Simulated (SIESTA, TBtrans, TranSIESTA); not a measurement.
# Green-function transport: 11 atomic layers of GaAs(001), As-terminated, between Al(100) leads (relaxed at zero bias, lead layers held), part 4 of 4

Aim: how much does the transmission of 11 atomic layers of GaAs(001), As-terminated, between Al(100) leads (relaxed at zero bias, lead layers held) hang on the level of theory, and what does each level cost? The current runs along the third cell vector; the first and last atoms are layers of the leads.

SIESTA 5.4.2, TranSIESTA 5.4.2 and TBtrans 5.4.2; PBE, numerical atomic orbitals (DZP), PseudoDojo norm-conserving files converted to PSML; other levels are named step by step (the session's first sound run).

So far, transmission at the Fermi level: step 5 (transmission at zero bias) 0.0358; step 7 (case periodic cell) 0.0341; step 9 (case basis SZP, periodic cell) 0.0303; step 11 (LDA PseudoDojo norm-conserving, case functional LDA, periodic …) 0.0466.

### Step 13. Transmission at zero bias

This step: PBE, numerical atomic orbitals (DZP), PseudoDojo norm-conserving files converted to PSML; Hamiltonian of the periodic cell between leads' self-energies (TBtrans 5.4.2).

The input, TBT.fdf:

```
TS.Voltage 0 eV
TBT.HS DEV.TSHS
%block TBT.k
  24 0 0 0.0
  0 24 0 0.0
  0 0 1 0.0
%endblock TBT.k
%block TBT.Contour.line
  from -0.62 eV to 0.62 eV
  delta 0.04 eV
  method mid-rule
%endblock TBT.Contour.line
TBT.T.Bulk true
TBT.DOS.Gf true
TBT.T.Eig 0
TBT.Elecs.Eta 0.0001 eV
%include DEV.fdf
```

Run with:

```console
OMP_NUM_THREADS=1 mpirun -n 4 tbtrans TBT.fdf > dense.tbt0.out
```

The program printed:

```text
[set-up: chosen lines alone; mixer, timer, moment and ruler lines and repeats of a warning are left out throughout]
                           *  WELCOME TO TBtrans  *
reinit: Reading from file TBT.fdf
reinit: System Label: DEV
tbt: Number of transport k-points = 290
tbt: Electronic temperature (reference)             =  300.0000 K
tbt: No applied bias
tbt:           >> Electrodes <<
tbt: >> Left
tbt:   Chemical shift                               =    0.000000 eV
tbt:   Electronic temperature                       =  300.000000 K
[...]
tbt:   Electronic temperature                       =  300.000000 K
tbt:   Electrode self-energy imaginary Eta          =  0.1000E-03 eV
ts:              >> TBtrans contour <<
 Left principal cell is perfect!
 Right principal cell is perfect!
Region (21): [A]-device
  [ 9 -- 29 ]
  [ 1 -- 8 ]
  [ 9 -- 14 ]
  [ 30 -- 37 ]
  [ 23 -- 29 ]
Region (4): [TRI] device region
tbt: [memory] sum of electrode and sparse: 25.405 MB
tbt: Estimated file size of DEV.TBT.nc: 18.500 MB
[...]
Currents (ensure entire Fermi function window):
Left -> Right, V [V] / I [A]:  0.00000     V /  0.00000     A
Left -> Right, V [V] / P [W]:  0.00000     V /  0.00000     W
```

It took 5.6 min on 4 MPI ranks of Arm Neoverse V1, shared host; peak memory 0.28 GiB.

One spin. Table of transmission by energy, zero at the Fermi level:

| energy (eV) | transmission |
| --- | --- |
| -0.600 | 0.0241 |
| -0.520 | 0.0207 |
| -0.440 | 0.0206 |
| -0.400 | 0.0240 |
| -0.320 | 0.0264 |
| -0.240 | 0.0394 |
| -0.160 | 0.0412 |
| -0.120 | 0.0392 |
| -0.040 | 0.0515 |
| 0.000 | 0.0445 |
| 0.040 | 0.0394 |
| 0.120 | 0.0502 |
| 0.160 | 0.0418 |
| 0.240 | 0.0452 |
| 0.320 | 0.0559 |
| 0.360 | 0.0651 |
| 0.400 | 0.0567 |
| 0.440 | 0.0584 |
| 0.520 | 0.0592 |
| 0.600 | 0.0685 |

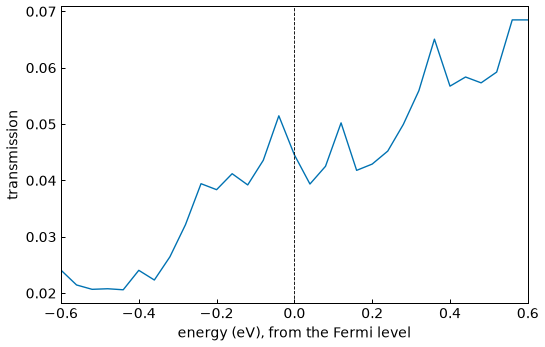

Transmission, plotted against energy.

The conductance is 0.0446 G0, 19 % over that of the case PBE, DZP. Per area that is a resistance of 0.0472 Ω µm².

### Step 14. The ladder of levels

This step: transmission of one junction over levels of basis, functional and code, with cost (SIESTA post-processed).

The levels are set side by side. They share one geometry, unless a row names other leads, so they differ by the settings that each row names.

Times from shared hosts. Ladder, by row:

| level | program | T at E_F, sum over listed spins | conductance (G0) | r.m.s. of T(E) from the first row | core-minutes, all zero-bias steps |
| --- | --- | --- | --- | --- | --- |
| PBE, DZP | TBtrans | 0.03579 | 0.03742 | 0 | 83.27 |
| periodic cell | TBtrans | 0.03414 | 0.03578 | 0.005908 | 26.8 |
| basis SZP, periodic cell | TBtrans | 0.03034 | 0.03211 | 0.006247 | 13.74 |
| functional LDA, periodic cell | TBtrans | 0.04664 | 0.04616 | 0.01068 | 24 |
| periodic cell, transverse k mesh 24×24 | TBtrans | 0.04455 | 0.04463 | 0.007111 | 43.48 |

1e-10 stands for smaller values and for energies where a level's lead has no channel. The transmission by energy, zero at the Fermi level:

| energy (eV) | PBE, DZP | periodic cell | basis SZP, periodic cell | functional LDA, periodic cell | periodic cell, transverse k mesh … |
| --- | --- | --- | --- | --- | --- |
| -0.600 | 0.0200 | 0.0190 | 0.0186 | 0.0261 | 0.0241 |
| -0.520 | 0.0174 | 0.0177 | 0.0144 | 0.0242 | 0.0207 |
| -0.400 | 0.0256 | 0.0320 | 0.0213 | 0.0365 | 0.0240 |
| -0.320 | 0.0329 | 0.0371 | 0.0334 | 0.0439 | 0.0264 |
| -0.240 | 0.0512 | 0.0493 | 0.0510 | 0.0586 | 0.0394 |
| -0.200 | 0.0514 | 0.0524 | 0.0473 | 0.0579 | 0.0384 |
| -0.160 | 0.0636 | 0.0536 | 0.0506 | 0.0668 | 0.0412 |
| -0.120 | 0.0451 | 0.0415 | 0.0413 | 0.0495 | 0.0392 |
| 0.000 | 0.0358 | 0.0341 | 0.0303 | 0.0466 | 0.0445 |
| 0.120 | 0.0426 | 0.0655 | 0.0394 | 0.0545 | 0.0502 |
| 0.200 | 0.0471 | 0.0443 | 0.0410 | 0.0619 | 0.0429 |
| 0.320 | 0.0555 | 0.0641 | 0.0653 | 0.0764 | 0.0559 |
| 0.360 | 0.0685 | 0.0685 | 0.0624 | 0.0811 | 0.0651 |
| 0.400 | 0.0655 | 0.0629 | 0.0575 | 0.0719 | 0.0567 |
| 0.480 | 0.0587 | 0.0479 | 0.0493 | 0.0627 | 0.0573 |
| 0.600 | 0.0670 | 0.0638 | 0.0571 | 0.0762 | 0.0685 |

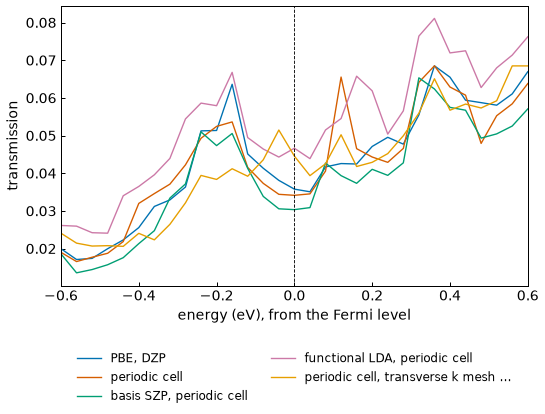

Transmission, plotted against energy.

### Step 15. Results

| Quantity | Value |
| --- | --- |
| conductance, PBE, DZP | 0.0374 G₀ |
| conductance, periodic cell | 0.0358 G₀ |
| conductance, basis SZP, periodic cell | 0.0321 G₀ |
| conductance, functional LDA, periodic cell | 0.0462 G₀ |
| conductance, periodic cell, transverse k mesh 24×24 | 0.0446 G₀ |
| largest force component left on a free atom in the relaxation shown, at its settings | 0.0614 eV/Å |

The conductance is 0.0374 G0 by PBE, DZP and spans 0.0321 (basis SZP, periodic cell) to 0.0462 G0 (functional LDA, periodic cell) over the 5 levels of the ladder counted here; side tests aren't counted. So the choice matters moderately. In the case PBE, DZP the junction passes 1.2 % of what the lead's channels allow. Among rungs that give a conductance the cost spans 14 to 83 core-minutes on shared hosts, where costs within about 30 % count as alike and the number of cycles enters too; among the ladder's rungs the cheapest within 10 % of the conductance by PBE, DZP is periodic cell, a match at the Fermi level that need not hold over the whole curve. In the case basis SZP, periodic cell T(E) doesn't run one way near the Fermi level; it lies from 0.030 to 0.043 within 0.08 eV. T(E) is not on one transverse mesh throughout (12×12 and 24×24), so differences between cases hold the meshes' errors too. TranSIESTA warns that the electrodes have fewer than the 20 k-points along the current that it recommends. The first level has open boundaries; rungs on a periodic cell are best compared with each other, since against an open run the change of boundary enters too. The barrier is strained to the lead's lattice, with one termination and registry; semilocal functionals give it too small a gap. Of the session's 17 records, 4 are not shown: repeated electrode runs and relaxations, cycles of the same form as earlier ones, some side tests of settings, or summaries that rest on unsound runs.

[Logs are printed without paths, hosts, clocks, repeated set-up lines and the standing remarks that a program may print on its own settings, such as how far it seeks lower states.]

[Hosts, paths, dates, database ids (printed as entryN), source tags and the programs' standing remarks are cut or masked in the printed files.]

[The hand estimate by Mott's formula is printed only where it lies within 25 % of the full integral.]
